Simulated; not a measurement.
BOF and related structures: several calculations on one system

**1. Relaxation**

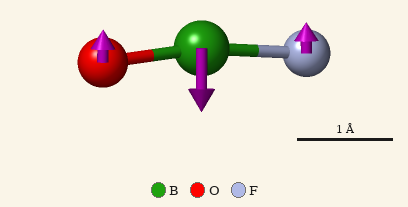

This is a relaxation of BOF. The starting structure is drawn; purple arrows show the displacements, magnified 10 times. The two geometries are superimposed by the best rigid fit.

A ball-and-stick model, seen at a tilt.

It is one of the separated products of a reaction.

Computed with RKS PBE0-D4/def2-TZVP.

The input:
```yaml
crystal:
  periodic: [false, false, false]
  atoms:
    - {symbol: B, position_ang: [-1.155384, -0.581815, -0.682022]}
    - {symbol: O, position_ang: [-0.833671, -0.092103, -1.741734]}
    - {symbol: F, position_ang: [-1.633186, -1.214466, 0.331035]}
basis:
  gaussian: {orbitals: def2-TZVP}
hamiltonian: {xc: pbe0, dispersion: d4}
relax: {f_tol: 0.005, max_steps: 200}
```

Command:
```bash
dft run in.yaml --threads 2 --pin off --events-out ev --progress --plain --max-ram 4352MiB
```

**Which element moves most?**

Boron: up to 0.068 Å, against 0.035 Å for oxygen.

**Describe the change and its energy.**

After 4 accepted moves (5 points after the start) the energy has fallen by 0.042 eV. The largest force component goes from 0.62 to under 0.0001 eV/Å. The line search rejected the trial step at point 4 of the run, counted from 0. B1 moves most after the best rigid fit: 0.068 Å. By element the largest moves are B 0.068 Å, O 0.035 Å, F 0.033 Å. Near-neighbour distances that change, for instance: B1–O2 1.211 → 1.206 Å, B1–F3 1.286 → 1.282 Å. Among the angles between lasting bonds that change: O2–B1–F3 170.7° → 180.0°.

**2. Relaxation**

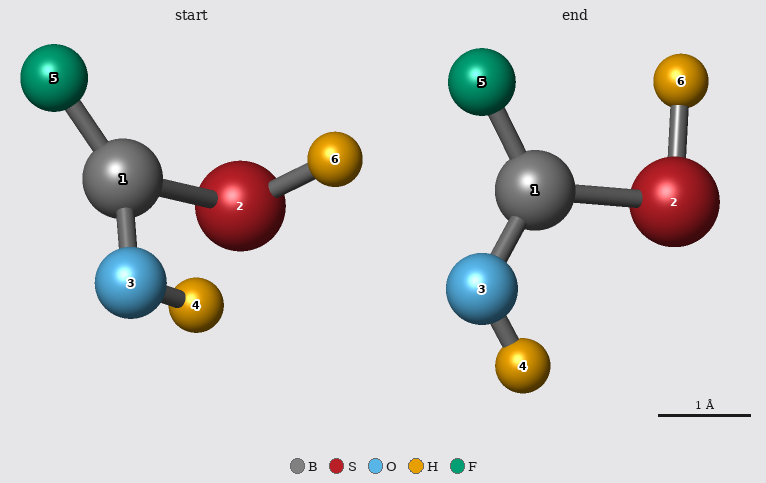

The structure of BH$_{2}$SOF (started from a transition state, displaced along its imaginary mode) before (left) and after (right) a relaxation, at one scale.

A ball-and-stick model, seen at a tilt.

Level of theory: RKS PBE0-D4/def2-TZVP.

Input file:
```yaml
crystal:
  periodic: [false, false, false]
  atoms:
    - {symbol: B, position_ang: [-0.639618, -0.261237, -0.162543]}
    - {symbol: S, position_ang: [0.535142, 0.744623, 0.998780]}
    - {symbol: O, position_ang: [-0.207819, 0.100073, -1.359886]}
    - {symbol: H, position_ang: [0.467418, 0.697363, -0.785727]}
    - {symbol: F, position_ang: [-1.620872, -1.051354, 0.267519]}
    - {symbol: H, position_ang: [1.465749, -0.229469, 1.041857]}
basis:
  gaussian: {orbitals: def2-TZVP}
hamiltonian: {xc: pbe0, dispersion: d4}
relax: {f_tol: 0.005, max_steps: 200}
```

Command:
```bash
dft run in.yaml --threads 2 --pin off --events-out ev --progress --plain --max-ram 4352MiB
```

Question: Describe what moved and what it gained.

Answer: The largest move after the best rigid fit is that of H6, 1.13 Å. Largest moves by element: H 1.13 Å, S 0.67 Å, F 0.49 Å, O 0.38 Å, B 0.35 Å. Near-neighbour distances that change, for instance: S2–H4 1.786 → 2.815 Å, B1–H4 1.591 → 1.959 Å, B1–S2 1.934 → 1.820 Å, O3–H4 1.069 → 0.959 Å. Among the angles between lasting bonds that change: B1–O3–H4 82.7° → 115.1°, S2–B1–O3 101.7° → 122.6°, O3–B1–F5 134.0° → 117.3°. Among other motions, groups turn about B1–S2 by about 90°. Over 16 accepted moves (17 points after the start) the energy falls by 135.4 kJ/mol. Largest force component: 2.5 eV/Å at the start, 0.00073 eV/Å at the end. The line search rejected the trial step at point 12 of the run, counted from 0. Cost: 39 s on 2 threads of Arm Neoverse V2, with other jobs on the host.

**3. Reaction**

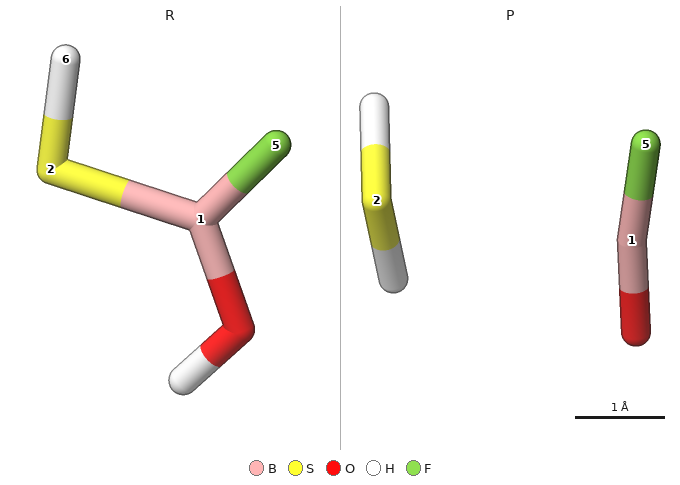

Reactant (R) and product (P) of one elementary step of BH$_{2}$SOF. A stick model, seen at a tilt.

Stationary points at PBE0-D4/def2-TZVP, single-point energies with CCSD(T)/CBS, B2PLYP, CAM-B3LYP-D4, wB97M-V (def2-TZVPP where no basis is named). The energies are electronic, without zero-point or thermal terms, and both ends are the minima reached downhill from the saddle, with any fragments still in contact. CCSD(T)/CBS stands for a frozen-core estimate: MP2 correlation extrapolated from def2-TZVPP and def2-QZVPP, CCSD(T) minus MP2 from the smaller set.

R:
```xyz
6

B    -0.3031   -0.1744   -0.1301
S     1.0898    0.3887    0.8977
O    -0.5400    0.3170   -1.3642
H     0.0798    0.9858   -1.6614
F    -1.1338   -1.1017    0.3243
H     0.8073   -0.4153    1.9338
```

P:
```xyz
6

B    -1.1757   -0.5661   -0.6601
S     0.7629    0.8859    0.9722
O    -0.8629   -0.0877   -1.7276
H     1.3062    1.0507   -0.2433
F    -1.6477   -1.1851    0.3641
H     1.6172   -0.0977    1.2948
```

Predict the saddle point between them and the barrier.

Counted by bonded pieces, R holds BH₂SOF and P holds BOF + H₂S. From R over the saddle to P, a bond forms: S2–H4 (2.82 → 1.48 → 1.34 Å). Bonds break: B1–S2 (1.82 → 2.11 → 2.92 Å), O3–H4 (0.96 → 1.52 → 2.86 Å). The saddle has one imaginary mode, 1086i cm⁻¹. With CCSD(T)/CBS the barrier is 53.5 kcal/mol from R and 16.0 kcal/mol from P, and P lies 37.6 kcal/mol above R.

```tsv
level	barrier from R (kcal/mol)	barrier from P (kcal/mol)	P less R (kcal/mol)
CCSD(T)/CBS	53.5	16.0	37.6
B2PLYP	51.9	16.5	35.4
CAM-B3LYP-D4	53.6	16.1	37.4
wB97M-V	52.9	15.3	37.6
```

Against CCSD(T)/CBS, CAM-B3LYP-D4 comes closest on the barrier from R (+0.1 kcal/mol) and B2PLYP misses most (−1.6 kcal/mol).

Saddle geometry:

```xyz
6

B    -0.7263   -0.3156   -0.2991
S     0.5796    0.7889    0.9365
O    -0.3245    0.0211   -1.4515
H     0.6212    0.7889   -0.5449
F    -1.6091   -1.0599    0.3212
H     1.4591   -0.2234    1.0378
```

The saddle point in the same view, with dashed sticks for the bonds that form or break:

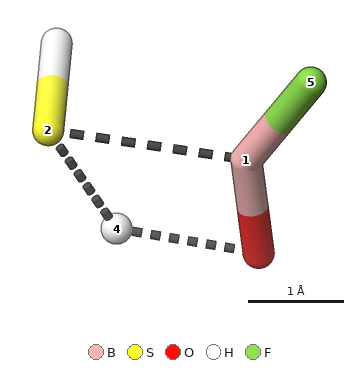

**4. Path**

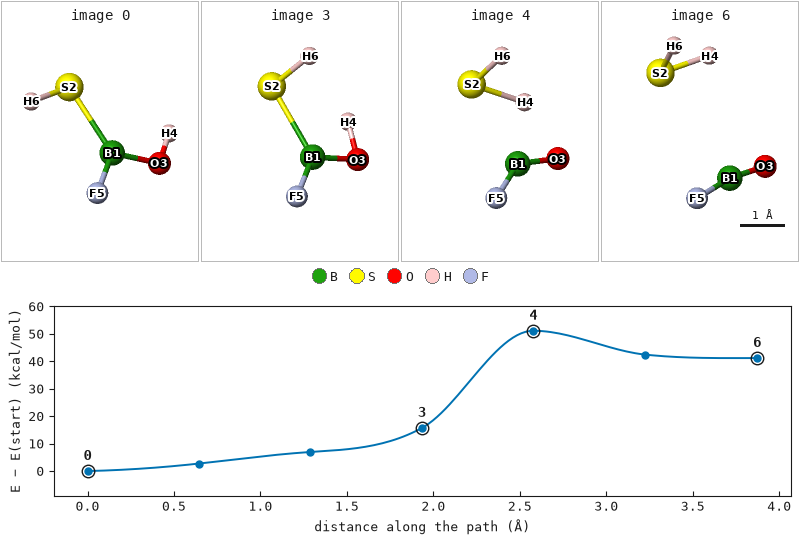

A search for the minimum-energy path of BH2SOF by the nudged elastic band. Images are numbered from 0 (start) to 6 (end). A ball-and-stick model, seen at a tilt.

The calculation used RKS PBE0-D4/def2-SVP. Settings: 5 movable images; climbing image.

> Describe the mechanism and the energy profile.

Breaking: B1–S2 (1.82 → 2.14 at the top → 2.92 Å), O3–H4 (0.96 → 1.52 at the top → 2.86 Å). Forming: S2–H4 (2.82 → 1.48 at the top → 1.34 Å). Forward barrier 51.2 kcal/mol, backward barrier 10.0 kcal/mol, with image 4 at the top; the reaction energy is +41.2 kcal/mol. The band converged in 19 iterations. The largest component of the band force went from 3.4 to 0.042 eV/Å. The climbing image converged on the top of the path. The largest force component is 0.21 eV/Å at the start and 0.21 eV/Å at the end; unless such forces sit on atoms held in place, that end is no minimum, and the barrier measured from it can be far off.
